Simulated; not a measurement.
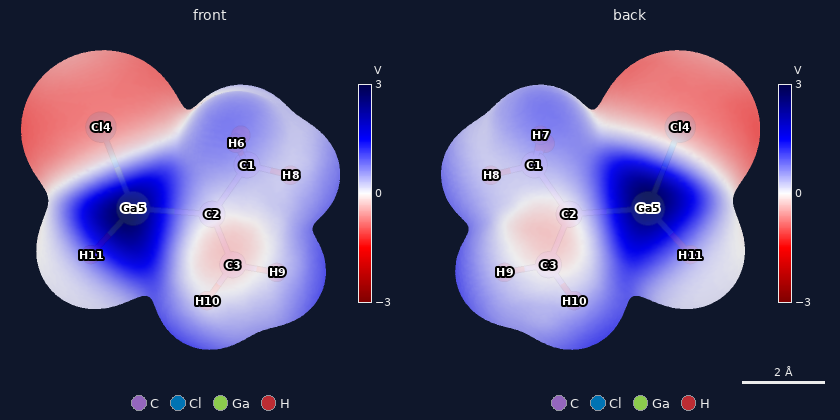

*C$_{3}$H$_{6}$ClGa. The electrostatic potential painted on the density surface at 0.002 e/bohr³, seen from the front and from behind; red is negative and blue positive.*

Geometry: r2SCAN-D4/def2-SVP.

The calculation used an electronic-structure code, isolated molecule in a Gaussian basis; Kohn-Sham density functional theory, functional PBE0.

The calculation's input:

```
crystal:
  periodic: [false, false, false]
  atoms:
    - symbol: C
      position_ang: [-1.041900, 0.639160, -0.814701]
    - symbol: C
      position_ang: [-0.006751, -0.229958, -0.161802]
    - symbol: C
      position_ang: [0.472397, -1.353298, -0.731908]
    - symbol: Cl
      position_ang: [-0.040655, 2.043187, 2.468852]
    - symbol: Ga
      position_ang: [0.725627, 0.220899, 1.583694]
    - symbol: H
      position_ang: [-0.675312, 1.671940, -0.938618]
    - symbol: H
      position_ang: [-1.946296, 0.718286, -0.188062]
    - symbol: H
      position_ang: [-1.337874, 0.253022, -1.804222]
    - symbol: H
      position_ang: [0.127555, -1.692761, -1.720100]
    - symbol: H
      position_ang: [1.227110, -1.982742, -0.244831]
    - symbol: H
      position_ang: [1.785736, -0.553927, 2.415149]
basis:
  gaussian: {orbitals: def2-SVPD}
hamiltonian: {xc: {name: PBE0}}
output: {forces: true, orbitals: {seedname: orbitals}}
```

Run with:

```sh
dft run input.yaml --threads 2 --pin off --max-ram 4350MiB --events-out events.jsonl --progress --plain --runs-dir runs
```

Describe the electrostatic potential map.

Answer. The most negative region (about −0.9 V, or −21 kcal/mol for a unit charge) lies over Cl4, the most positive (about +2.7 V, or +62 kcal/mol for a unit charge) over Ga5.

Run time: the run behind this (11 atoms in its input) needed 5.4 s of wall time on 2 threads of Intel Xeon Platinum 8488C (Sapphire Rapids). The host was shared, so the time is rough. The program was a development build.
